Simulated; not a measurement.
# AlTl2: what a guessed cell relaxes into

Where does this trial cell of AlTl2 go when cell and atoms are let free?

Computed with an electronic-structure code (DFT PBE, scalar-relativistic, plane waves, PAW, unless a step's input says otherwise).

## (1) The structure to begin with

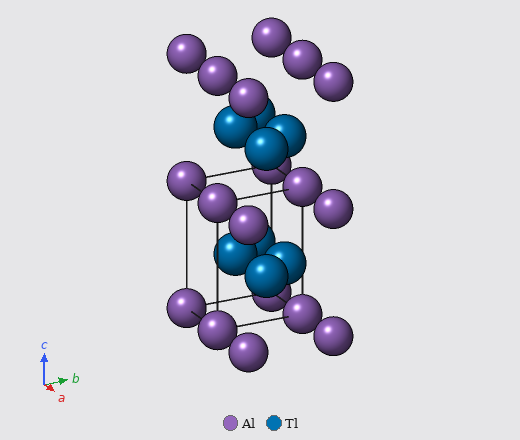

Start, viewed slightly off an axis; aluminium purple, thallium blue. 2×1×2 cells are drawn. Atoms on the faces are drawn again on the opposite ones.

As a file:

```cif
data_structure
_symmetry_space_group_name_H-M 'P6/mmm'
_symmetry_Int_Tables_number 191
_cell_length_a 4.2804
_cell_length_b 4.2804
_cell_length_c 4.6228
_cell_angle_alpha 90.000
_cell_angle_beta 90.000
_cell_angle_gamma 120.000
_cell_volume 73.35
loop_
_atom_site_label
_atom_site_type_symbol
_atom_site_symmetry_multiplicity
_atom_site_Wyckoff_symbol
_atom_site_fract_x
_atom_site_fract_y
_atom_site_fract_z
_atom_site_occupancy
Al1 Al 1 a 0.00000 0.00000 0.00000 1
Tl1 Tl 2 d 0.33333 0.66667 0.50000 1
```

The cell is invented: species swapped into a database cell of LuSi2 (P6/mmm, No. 191), with Al on the Lu sites and Tl on the Si sites. The dimensions are guesses.

## (2) The guess as it stands, on a coarse mesh

File input.yaml:

```yaml
crystal:
  lattice:
    - [4.28035201, 0.0, 0.0]
    - [-2.14017601, 3.70689358, 0.0]
    - [0.0, 0.0, 4.62278037]
  atoms:
    - { symbol: Al, position: [0.0, 0.0, 0.0] }
    - { symbol: Tl, position: [0.33333333, 0.66666667, 0.5] }
    - { symbol: Tl, position: [0.66666667, 0.33333333, 0.5] }
basis:
  ecutwfc: 420
kpoints:
  mp_grid: { grid: [6, 6, 4] }
hamiltonian:
  xc: pbe
scf:
  occupations: { method: gaussian, width: 0.1 }
  lower_state_search: "off"
output:
  forces: true
  stress: true
  eigenvalues: true
```

Started as:

```bash
$ dft run input.yaml --threads 1 --pin off --max-ram 2048MiB --backend cpu --events-out ev --progress --plain --runs-dir out
```

The program printed, shortened:

```text
Warning: RAYON_NUM_THREADS=1 ignored (pool sized by the plan → 1); use --threads N
[...]
Pseudopotentials: kind: paw
Pseudopotential: Al, paw, valence charge 3, recommended cutoff 420 eV (normal), Al.paw
Pseudopotential: Tl, paw, valence charge 13, recommended cutoff 420 eV (normal), Tl.paw
Functional definition: PBE
[...]
Crystal: 3 atoms, lattice volume = 73.349 Å³
Basis set: ecut = 420 eV, 1437 PW (Γ), exchange–correlation on 60×60×64 points (8 copies of the dense FFT grid, shifted against one another)
Bands: 19, of which v1, the nominal top of the filled ones, is band 15 counted from 1 (14 counted from 0)
Symmetry: 24 space group operations
Space group: P6/mmm (ITA 191), of the structure as read, at distance tolerance 4.2e-5 Å
[...]
Free energy (F): -23421.669546 eV
[...]
E sigma→0 (E₀):  -23421.665990 eV
Entropy (-TS):   -0.007110 eV (-2.370 meV/atom)
Fermi energy:    10.112070 eV
[...]
--- Forces (eV/Å), atoms counted from 1 ---
  atom   1  Al    -0.00000000     0.00000000     0.00000000
  atom   2  Tl    -0.00000000     0.00000000     0.00000000
  atom   3  Tl     0.00000000    -0.00000000    -0.00000000
[...]
--- Stress (GPa, compression-positive) ---
       37.083105       0.000000       0.000000
        0.000000      37.083105       0.000000
        0.000000       0.000000       1.197650
  P = ⅓ Tr σ = 25.1213 GPa (251.213 kbar)
--- Band table (eV; the first three rows and the last of 21) ---
  k-point 0: bands = ["-3.8503", "-3.1071", "-3.1071", "-2.8489", "-2.8489", "-2.3242", "-2.3242", "-1.5106", "-1.5106", "-1.3531", "-0.8191", "7.6463", "7.6828", "11.6875", "11.6875", "11.7671", "12.4523", "12.4523", "13.9026"]
[...]
```

Wall time 5.1 s (1 thread of Intel Xeon Platinum 8488C (Sapphire Rapids), shared host); peak memory 0.38 GiB.

From the probe: pressure 25.1 GPa, largest force 0.00 eV/Å, gap on this mesh none (metal). A cheap, loose relaxation comes first.

## (3) Rough relaxation on the coarse mesh

Edit input.yaml of step 2 so:

```diff
@@ -22 +22,6 @@
   eigenvalues: true
+relax:
+  adjacent_minimum: "off"
+  f_tol: 0.04
+  max_steps: 70
+  cell: { stress_tol: 0.4 }
```

Started as:

```bash
$ dft run input.yaml --threads 1 --pin off --max-ram 2048MiB --backend cpu --events-out ev --progress --plain --runs-dir out
```

The program printed:

```text
Warning: RAYON_NUM_THREADS=1 ignored (pool sized by the plan → 1); use --threads N
Engine: dft, x86_64-unknown-linux-gnu
[... 4 set-up lines as earlier in the session ...]
  parameter kappa = 0.804
  parameter beta = 0.06672455060314922
  exchange = pbe_x(kappa = kappa, mu = beta*pi^2/3)
  correlation = pbe_c(beta = beta)
Crystal: 3 atoms, lattice volume = 73.349 Å³
Basis set: ecut = 420 eV, 1437 PW (Γ), exchange–correlation on 60×60×64 points (8 copies of the dense FFT grid, shifted against one another)
Bands: 19, of which v1, the nominal top of the filled ones, is band 15 counted from 1 (14 counted from 0)
[... 2 set-up lines as earlier in the session ...]
k-points: 21 of 144
Non-local potential: Al, projectors of the file, l = 0: 2, l = 1: 2, l = 2: 1
Non-local potential: Tl, projectors of the file, l = 0: 2, l = 1: 2, l = 2: 2, l = 3: 1
PAW form: soft (Blöchl's): semilocal exchange-correlation on the pseudo side does not see the compensation charge
PAW one-centre angular grid: Al, 110 points (default); XC on 64 Gauss nodes
PAW one-centre angular grid: Tl, 590 points (default); XC on 64 Gauss nodes
Initial density: superposition of atomic densities (neutral atoms: chi_scale 0, normalization atom), corrected by the library's trained network
Initial wavefunctions: pseudopotential atomic-orbital guess
Functional: x = pbe(κ = 0.804, μ = 0.2195149727645171), c = pbe(β = 0.06672455060314922)
SCF iter   1: F=—  HF=-23421.668869 eV  |F-HF|=—  |Δ(HF+E_count)|=         —  Δρ=2.41e-3  dr2=3.84e-3  ethr=1.77e-3  ⟨swp⟩=7.1  Hψ=2218  notcnv=0
preconditioner: auto → Kerker (q_TF=auto, 2.337 Å⁻¹)  [metal: Δε(μ)=0.122 eV  Ē_g=13.196 eV  σ=0.100 eV  W_gap=0.47  n_scr=20 (ndim 8)  ℏωp=23.3 eV  f_vac=0.000  D(μ)=1.41/eV (n_scr^D=8)]
SCF iter   2: F=—  HF=-23421.669375 eV  |F-HF|=—  |Δ(HF+E_count)|=   5.06e-4  Δρ=1.34e-3  dr2=1.38e-3  ethr=1.33e-5  ⟨swp⟩=1.7  Hψ=663  notcnv=0
SCF iter   3: F=—  HF=-23421.669521 eV  |F-HF|=—  |Δ(HF+E_count)|=   1.45e-4  Δρ=3.23e-4  dr2=1.31e-4  ethr=4.75e-6  ⟨swp⟩=2.6  Hψ=651  notcnv=0
SCF iter   4: F=—  HF=-23421.669531 eV  |F-HF|=—  |Δ(HF+E_count)|=   1.06e-5  Δρ=8.12e-5  dr2=6.40e-6  ethr=4.52e-7  ⟨swp⟩=2.0  Hψ=458  notcnv=0
SCF iter   5: F=—  HF=-23421.669545 eV  |F-HF|=—  |Δ(HF+E_count)|=   1.44e-5  Δρ=2.32e-5  dr2=3.48e-7  ethr=2.21e-8  ⟨swp⟩=2.0  Hψ=686  notcnv=0
SCF iter   6: F=-23421.669546 eV  HF=-23421.669546 eV  |F-HF|=4.65e-9  |Δ(HF+E_count)|=   1.17e-7  Δρ=5.97e-6  dr2=4.67e-8  ethr=3.45e-10  ⟨swp⟩=6.7  Hψ=1892  notcnv=0
SCF 1 converged in 6 iterations: F = -23421.669546 eV  dr2 = 4.67e-8
relax step   1: F+E_penalty+E_count = -23421.66954561 eV  Δ(F+E_penalty+E_count) = +0.000e0 eV  max|allowed force component| = 1.357e-16 eV/Å  Δτ_max = 0.0000 Å  P = +25.121 GPa  Ω = 73.349 Å³  (6 SCF iters, dr2 threshold 1.00e-7 eV, accepted)
Crystal: 3 atoms, lattice volume = 80.678 Å³
Basis set: ecut = 420 eV, 1569 PW (Γ), exchange–correlation on 60×60×64 points (8 copies of the dense FFT grid, shifted against one another)
Initial density: handed on by an earlier stage of this run
Initial wavefunctions: those handed on with the density
iter 1 solved again at ethr=5.02e-5 eV; its pass at ethr=3.10e-3 eV (dr2=1.46e-2 eV) is discarded
SCF iter   1: F=—  HF=-23422.921226 eV  |F-HF|=—  |Δ(HF+E_count)|=         —  Δρ=3.67e-3  dr2=1.51e-2  ethr=5.02e-5  ⟨swp⟩=1.2  Hψ=2710  notcnv=0
preconditioner: auto → Resta (q_TF=auto, 2.301 Å⁻¹)  ε∞=4.1  [insulator: Δε(μ)=0.135 eV  Ē_g=12.701 eV  σ=0.100 eV  W_gap=0.66  n_scr=20 (ndim 8)  ℏωp=22.3 eV  f_vac=0.000  D(μ)=1.68/eV (n_scr^D=8)  ε∞_Penn≈4.1]
SCF iter   2: F=—  HF=-23422.917799 eV  |F-HF|=—  |Δ(HF+E_count)|=   3.43e-3  Δρ=2.00e-3  dr2=2.81e-3  ethr=5.02e-5  ⟨swp⟩=2.6  Hψ=692  notcnv=0
SCF iter   3: F=—  HF=-23422.917431 eV  |F-HF|=—  |Δ(HF+E_count)|=   3.69e-4  Δρ=4.56e-4  dr2=1.09e-4  ethr=9.70e-6  ⟨swp⟩=2.6  Hψ=599  notcnv=0
SCF iter   4: F=—  HF=-23422.917428 eV  |F-HF|=—  |Δ(HF+E_count)|=   2.43e-6  Δρ=5.97e-5  dr2=3.16e-6  ethr=3.77e-7  ⟨swp⟩=2.8  Hψ=713  notcnv=0
SCF iter   5: F=-23422.917429 eV  HF=-23422.917429 eV  |F-HF|=2.70e-8  |Δ(HF+E_count)|=   5.85e-7  Δρ=1.02e-5  dr2=9.45e-8  ethr=1.03e-9  ⟨swp⟩=6.4  Hψ=1928  notcnv=0
SCF 2 converged in 5 iterations: F = -23422.917429 eV  dr2 = 9.45e-8
relax step   2: F+E_penalty+E_count = -23422.91742869 eV  Δ(F+E_penalty+E_count) = -1.248e0 eV  max|allowed force component| = 1.912e-16 eV/Å  Δτ_max = 0.0000 Å  P = +12.330 GPa  Ω = 80.678 Å³  energy of the carried Pulay correction = -3.192e-3 eV  (5 SCF iters, dr2 threshold 3.00e-7 eV, accepted)
Crystal: 3 atoms, lattice volume = 86.959 Å³
Basis set: ecut = 420 eV, 1701 PW (Γ), exchange–correlation on 60×60×64 points (8 copies of the dense FFT grid, shifted against one another)
iter 1 solved again at ethr=4.00e-5 eV; its pass at ethr=3.10e-3 eV (dr2=1.16e-2 eV) is discarded
SCF iter   1: F=—  HF=-23423.590683 eV  |F-HF|=—  |Δ(HF+E_count)|=         —  Δρ=4.15e-3  dr2=1.22e-2  ethr=4.00e-5  ⟨swp⟩=1.6  Hψ=2647  notcnv=0
preconditioner: auto → Kerker (q_TF=auto, 2.272 Å⁻¹)  [metal: Δε(μ)=0.091 eV  Ē_g=12.240 eV  σ=0.100 eV  W_gap=0.40  n_scr=20 (ndim 8)  ℏωp=21.4 eV  f_vac=0.000  D(μ)=2.49/eV (n_scr^D=20)]
SCF iter   2: F=—  HF=-23423.589057 eV  |F-HF|=—  |Δ(HF+E_count)|=   1.63e-3  Δρ=2.49e-3  dr2=3.62e-3  ethr=4.00e-5  ⟨swp⟩=2.0  Hψ=693  notcnv=0
SCF iter   3: F=—  HF=-23423.589237 eV  |F-HF|=—  |Δ(HF+E_count)|=   1.80e-4  Δρ=4.58e-4  dr2=1.66e-4  ethr=1.25e-5  ⟨swp⟩=2.6  Hψ=710  notcnv=0
SCF iter   4: F=—  HF=-23423.589259 eV  |F-HF|=—  |Δ(HF+E_count)|=   2.15e-5  Δρ=9.36e-5  dr2=1.38e-5  ethr=5.73e-7  ⟨swp⟩=2.4  Hψ=516  notcnv=0
SCF iter   5: F=—  HF=-23423.589261 eV  |F-HF|=—  |Δ(HF+E_count)|=   1.71e-6  Δρ=1.77e-5  dr2=5.68e-7  ethr=4.74e-8  ⟨swp⟩=2.2  Hψ=528  notcnv=0
SCF iter   6: F=-23423.589261 eV  HF=-23423.589261 eV  |F-HF|=1.33e-9  |Δ(HF+E_count)|=   9.22e-8  Δρ=5.77e-6  dr2=6.72e-8  ethr=1.03e-9  ⟨swp⟩=5.0  Hψ=1611  notcnv=0
SCF 3 converged in 6 iterations: F = -23423.589261 eV  dr2 = 6.72e-8
relax step   3: F+E_penalty+E_count = -23423.58926074 eV  Δ(F+E_penalty+E_count) = -6.718e-1 eV  max|allowed force component| = 2.498e-16 eV/Å  Δτ_max = 0.0000 Å  P = +6.143 GPa  Ω = 86.959 Å³  energy of the carried Pulay correction = -5.823e-3 eV  (6 SCF iters, dr2 threshold 3.00e-7 eV, accepted)
[... from here on, the SCF cycles and remarks between the steps are left out ...]
relax step   4: F+E_penalty+E_count = -23424.00050876 eV  Δ(F+E_penalty+E_count) = -4.112e-1 eV  max|allowed force component| = 9.560e-17 eV/Å  Δτ_max = 0.0000 Å  P = +2.153 GPa  Ω = 91.099 Å³  energy of the carried Pulay correction = -7.663e-3 eV  (5 SCF iters, dr2 threshold 3.00e-7 eV, accepted)
relax step   5: F+E_penalty+E_count = -23424.25609107 eV  Δ(F+E_penalty+E_count) = -2.556e-1 eV  max|allowed force component| = 1.002e-16 eV/Å  Δτ_max = 0.0000 Å  P = +0.055 GPa  Ω = 91.451 Å³  energy of the carried Pulay correction = -8.164e-3 eV  (5 SCF iters, dr2 threshold 3.00e-7 eV, accepted)
relax step   6: F+E_penalty+E_count = -23424.41290795 eV  Δ(F+E_penalty+E_count) = -1.568e-1 eV  max|allowed force component| = 9.252e-17 eV/Å  Δτ_max = 0.0000 Å  P = -0.695 GPa  Ω = 89.178 Å³  energy of the carried Pulay correction = -7.683e-3 eV  (5 SCF iters, dr2 threshold 3.00e-7 eV, accepted)
relax step   7: F+E_penalty+E_count = -23424.51703097 eV  Δ(F+E_penalty+E_count) = -1.041e-1 eV  max|allowed force component| = 8.172e-17 eV/Å  Δτ_max = 0.0000 Å  P = -0.469 GPa  Ω = 85.545 Å³  energy of the carried Pulay correction = -6.643e-3 eV  (5 SCF iters, dr2 threshold 3.00e-7 eV, accepted)
relax step   8: F+E_penalty+E_count = -23424.60547311 eV  Δ(F+E_penalty+E_count) = -8.844e-2 eV  max|allowed force component| = 2.313e-17 eV/Å  Δτ_max = 0.0000 Å  P = +0.199 GPa  Ω = 81.762 Å³  energy of the carried Pulay correction = -5.476e-3 eV  (5 SCF iters, dr2 threshold 3.00e-7 eV, accepted)
relax step   9: F+E_penalty+E_count = -23424.64658714 eV  Δ(F+E_penalty+E_count) = -4.111e-2 eV  max|allowed force component| = 1.234e-17 eV/Å  Δτ_max = 0.0000 Å  P = +0.796 GPa  Ω = 78.619 Å³  energy of the carried Pulay correction = -4.481e-3 eV  (5 SCF iters, dr2 threshold 3.00e-7 eV, accepted)
relax step  10: F+E_penalty+E_count = -23424.70646848 eV  Δ(F+E_penalty+E_count) = -5.988e-2 eV  max|allowed force component| = 7.517e-18 eV/Å  Δτ_max = 0.0000 Å  P = +1.596 GPa  Ω = 75.340 Å³  energy of the carried Pulay correction = -3.410e-3 eV  (6 SCF iters, dr2 threshold 3.00e-7 eV, accepted)
relax step  11: F+E_penalty+E_count = -23424.71175226 eV  Δ(F+E_penalty+E_count) = -5.284e-3 eV  max|allowed force component| = 1.118e-17 eV/Å  Δτ_max = 0.0000 Å  P = +0.332 GPa  Ω = 77.141 Å³  energy of the carried Pulay correction = -4.120e-3 eV  (5 SCF iters, dr2 threshold 3.00e-7 eV, accepted)
relax step  12: F+E_penalty+E_count = -23424.71030548 eV  Δ(F+E_penalty+E_count) = +1.447e-3 eV  max|allowed force component| = 1.243e-17 eV/Å  Δτ_max = 0.0000 Å  P = -0.805 GPa  Ω = 77.744 Å³  energy of the carried Pulay correction = -4.454e-3 eV  (5 SCF iters, dr2 threshold 3.00e-7 eV, rejected (line search))
relax step  13: F+E_penalty+E_count = -23424.71440357 eV  Δ(F+E_penalty+E_count) = -2.651e-3 eV  max|allowed force component| = 7.903e-18 eV/Å  Δτ_max = 0.0000 Å  P = +0.002 GPa  Ω = 77.149 Å³  energy of the carried Pulay correction = -4.166e-3 eV  (6 SCF iters, accepted)
relax step  14: F+E_penalty+E_count = -23424.91545714 eV  Δ(F+E_penalty+E_count) = -2.011e-1 eV  max|allowed force component| = 1.311e-17 eV/Å  Δτ_max = 0.0000 Å  P = +3.526 GPa  Ω = 77.149 Å³  stress off target by 5.27e0 GPa  SCF on the basis re-selected at this cell (its energy is not comparable with the rows above)  (7 SCF iters)
relax step  15: F+E_penalty+E_count = -23424.99121970 eV  Δ(F+E_penalty+E_count) = -7.576e-2 eV  max|allowed force component| = 2.602e-18 eV/Å  Δτ_max = 0.0000 Å  P = +1.853 GPa  Ω = 80.054 Å³  energy of the carried Pulay correction = -8.455e-4 eV  (5 SCF iters, dr2 threshold 3.00e-7 eV, accepted)
relax step  16: F+E_penalty+E_count = -23425.02425391 eV  Δ(F+E_penalty+E_count) = -3.303e-2 eV  max|allowed force component| = 4.626e-18 eV/Å  Δτ_max = 0.0000 Å  P = +0.379 GPa  Ω = 83.473 Å³  energy of the carried Pulay correction = -1.844e-3 eV  (5 SCF iters, dr2 threshold 3.00e-7 eV, accepted)
relax step  17: F+E_penalty+E_count = -23425.02511546 eV  Δ(F+E_penalty+E_count) = -8.615e-4 eV  max|allowed force component| = 2.795e-18 eV/Å  Δτ_max = 0.0000 Å  P = -0.015 GPa  Ω = 84.459 Å³  energy of the carried Pulay correction = -2.130e-3 eV  (4 SCF iters, dr2 threshold 3.00e-7 eV, accepted)
Basis set: ecut = 420 eV, 1643 PW (Γ), exchange–correlation on 80×80×48 points (8 copies of the dense FFT grid, shifted against one another)
iter 1 solved again at ethr=4.00e-8 eV; its pass at ethr=3.10e-3 eV (dr2=1.16e-5 eV) is discarded
SCF iter   1: F=—  HF=-23425.027214 eV  |F-HF|=—  |Δ(HF+E_count)|=         —  Δρ=1.39e-4  dr2=3.22e-6  ethr=4.00e-8  ⟨swp⟩=3.0  Hψ=3164  notcnv=0
preconditioner: auto → Kerker (q_TF=auto, 2.283 Å⁻¹)  [metal: Δε(μ)=0.022 eV  Ē_g=11.996 eV  σ=0.100 eV  W_gap=0.12  n_scr=14 (ndim 8)  ℏωp=21.8 eV  f_vac=0.000  D(μ)=1.72/eV (n_scr^D=6)]
SCF iter   2: F=—  HF=-23425.027221 eV  |F-HF|=—  |Δ(HF+E_count)|=   6.85e-6  Δρ=7.00e-5  dr2=6.19e-7  ethr=1.11e-8  ⟨swp⟩=2.3  Hψ=637  notcnv=0
SCF iter   3: F=—  HF=-23425.027225 eV  |F-HF|=—  |Δ(HF+E_count)|=   4.16e-6  Δρ=1.26e-5  dr2=3.25e-8  ethr=2.14e-9  ⟨swp⟩=2.0  Hψ=704  notcnv=0
SCF iter   4: F=-23425.027225 eV  HF=-23425.027225 eV  |F-HF|=6.55e-11  |Δ(HF+E_count)|=   1.21e-7  Δρ=6.85e-7  dr2=5.64e-10  ethr=6.62e-12  ⟨swp⟩=3.0  Hψ=1685  notcnv=0
SCF 18 converged in 4 iterations: F = -23425.027225 eV  dr2 = 5.64e-10
relax step  18: F+E_penalty+E_count = -23425.02722549 eV  Δ(F+E_penalty+E_count) = -2.110e-3 eV  max|allowed force component| = 5.204e-18 eV/Å  Δτ_max = 0.0000 Å  P = -0.020 GPa  Ω = 84.459 Å³  stress off target by 1.58e-1 GPa  SCF on the basis re-selected at this cell (its energy is not comparable with the rows above)  (4 SCF iters)
basis re-selected at this cell: Δ(F+E_penalty+E_count) = -2.110e-3 eV, ΔP = -0.005 GPa vs the last step (what re-selecting the basis moved, of the pressure what is left beyond the Pulay correction that the steps carried, after the strain that the cell walked since its last selection, with what the two solves' SCF thresholds leave and, on support functions, any second-order correction that the steps lacked; it is no measure of the basis error at this ecutwfc). The dense FFT grid was sized anew with the basis: this SCF ran on 40×40×24 points, the steps before it on 36×36×24, so part of this shift can come from that change (see relax.cell in the input reference). This SCF's stress stands 1.58e-1 GPa from its target on what of the cell is left free (relax.cell.stress_tol is 4.00e-1 GPa) and its largest allowed force component is 5.20e-18 eV/Å (relax.f_tol is 4.00e-2 eV/Å): within both
SCF converged after 4 iterations
Free energy (F): -23425.027225 eV
Harris-Foulkes:  -23425.027225 eV  (|F-HF|=6.55e-11)
Internal energy: -23425.018628 eV  (E = F + TS)
E sigma→0 (E₀):  -23425.022927 eV
Entropy (-TS):   -0.008597 eV (-2.866 meV/atom)
Fermi energy:    8.159892 eV
--- Per-component energies (eV) ---
  E_band       = -26.851910
  E_kinetic    = 685.594164
  E_local      = -2223.130588  (includes V_loc(G=0)·N_el)
  E_nonlocal   = 645.146339
  E_hartree    = 862.490003
  E_xc         = -499.006529
  E_vxc        = -310.360749  (∫ρ·V_xc dr)
  E_paw        = -20795.441997  (= ΣΔE_a)
  E_vpaw       = -549.080337  (= ΣTr[D̂ρ^β])
  E_aug_tail   = 0.000065  (compensation charges beyond the density's cutoff)
  E_ewald      = -2100.670084
  E_smearing   = -0.008597  (= −TS)
  E_closure    = 0.000000  (closes the sum)
  Σ components = -23425.027225   (vs F -23425.027225, Δ=0.00e0)
--- Forces (eV/Å), atoms counted from 1 ---
  atom   1  Al    -0.00000000    -0.00000000     0.00000000
  atom   2  Tl    -0.00000000    -0.00000000     0.00000000
  atom   3  Tl     0.00000000     0.00000000    -0.00000000
  max |Σ_I F_I| component: 2.60e-18 eV/Å
--- Stress (GPa, compression-positive) ---
        0.049617       0.000000       0.000000
        0.000000       0.049617       0.000000
        0.000000       0.000000      -0.157979
  P = ⅓ Tr σ = -0.0196 GPa (-0.196 kbar)
--- Band table (eV; the first three rows and the last of 21) ---
  k-point 0: bands = ["-3.9645", "-3.7925", "-3.3462", "-3.3462", "-3.1814", "-3.1814", "-3.0394", "-3.0394", "-2.8895", "-2.8895", "-1.3812", "3.4780", "4.5871", "7.1146", "7.1146", "7.4123", "7.4123", "15.0505", "16.9096"]
  k-point 1: bands = ["-3.4861", "-3.3511", "-3.3511", "-3.2804", "-3.2804", "-3.1766", "-3.1643", "-3.1643", "-3.0868", "-3.0868", "-0.3004", "4.3753", "5.4269", "8.3161", "8.3161", "8.3898", "8.3898", "9.3321", "13.8685"]
  k-point 2: bands = ["-3.5803", "-3.5803", "-3.3263", "-3.3263", "-3.2730", "-3.2730", "-3.0923", "-3.0923", "-3.0834", "-2.5418", "2.5250", "4.1800", "6.9154", "8.4095", "9.1151", "9.2550", "10.3079", "10.3079", "10.7511"]
  k-point 20: bands = ["-3.6403", "-3.4849", "-3.4630", "-3.4630", "-3.2774", "-3.2733", "-3.2733", "-2.8476", "-2.6939", "-2.6939", "4.0980", "4.0980", "6.0962", "6.1596", "6.6535", "6.6535", "11.6867", "12.2442", "12.2442"]
--- Relaxed structure (16 steps of the walk, 15 accepted, 2 SCFs on fresh bases) ---
  F+E_penalty+E_count = -23425.02722549 eV   max|allowed force component| = 5.204e-18 eV/Å   (the final SCF, on the basis selected at the relaxed cell)
  cell:  # Å, volume = 84.4591 Å³
    - [5.633118013697261, 3.799082411292613e-9, -1.5145556843482407e-18]
    - [-2.8165590101387328, 4.8784233004780235, 7.572778430587135e-19]
    - [-1.6357202090953987e-18, -2.973222476426198e-33, 3.0733934777671545]
  atoms:
    - { symbol: Al, position: [3.016618139032685e-35, -1.583916912063071e-34, 2.893175195924169e-36] }
    - { symbol: Tl, position: [0.33333333333333337, 0.6666666666666666, 0.5000000000000001] }
    - { symbol: Tl, position: [0.6666666666666666, 0.33333333333333337, 0.5000000000000001] }
```

It took 41 s on 1 thread of Intel Xeon Platinum 8488C (Sapphire Rapids), shared host; peak memory 0.42 GiB.

Relaxation path:

| step | energy from step 1 (eV/cell) | largest force component (eV/Å) | pressure (GPa) | volume (Å³) |
| --- | --- | --- | --- | --- |
| 1 | 0.0000 | 0.0000 | 25.12 | 73.35 |
| 2 | -1.2479 | 0.0000 | 12.33 | 80.68 |
| 3 | -1.9197 | 0.0000 | 6.14 | 86.96 |
| 4 | -2.3310 | 0.0000 | 2.15 | 91.10 |
| 5 | -2.5865 | 0.0000 | 0.05 | 91.45 |
| 6 | -2.7434 | 0.0000 | -0.70 | 89.18 |
| 7 | -2.8475 | 0.0000 | -0.47 | 85.55 |
| 8 | -2.9359 | 0.0000 | 0.20 | 81.76 |
| 9 | -2.9770 | 0.0000 | 0.80 | 78.62 |
| 10 | -3.0369 | 0.0000 | 1.60 | 75.34 |
| 11 | -3.0422 | 0.0000 | 0.33 | 77.14 |
| 12 | -3.0408 | 0.0000 | -0.81 | 77.74 |
| 13 | -3.0449 | 0.0000 | 0.00 | 77.15 |
| 14 | -3.2459 | 0.0000 | 3.53 | 77.15 |
| 15 | -3.3217 | 0.0000 | 1.85 | 80.05 |
| 16 | -3.3547 | 0.0000 | 0.38 | 83.47 |
| 17 | -3.3556 | 0.0000 | -0.01 | 84.46 |
| 18 | -3.3577 | 0.0000 | -0.02 | 84.46 |

Step 1 is the start. Steps 14, 18 each repeat the geometry before them on a plane-wave basis chosen anew, so the energy can jump there without any move. Step 12 was tried and not accepted.

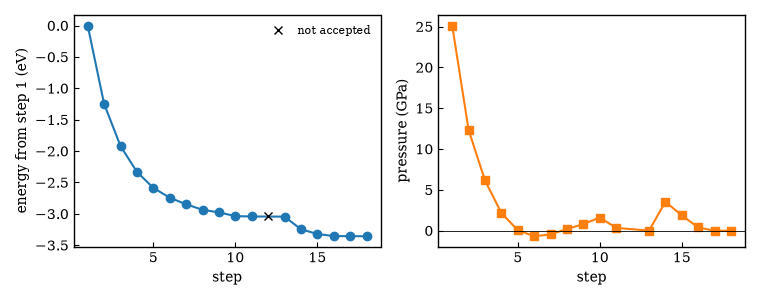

Energy and pressure along the relaxation.

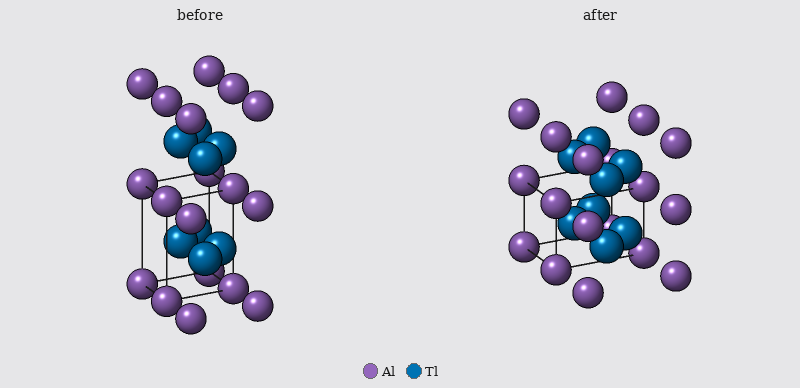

Before and after, at one scale.

|  | before | after | change |
| --- | --- | --- | --- |
| a (Å) | 4.280 | 5.633 | +31.6 % |
| b (Å) | 4.280 | 5.633 | +31.6 % |
| c (Å) | 4.623 | 3.073 | -33.5 % |
| volume (Å³/atom) | 24.45 | 28.15 | +15.1 % |
| shortest distance (Å) | 2.471 | 3.073 | +24.4 % |
| space group (0.01 Å) | P6/mmm | P6/mmm | same |

Forces and stress were held to the start's 24 operations: a distortion of lower symmetry was not tested.

(Part 1 of 2 ends here.)
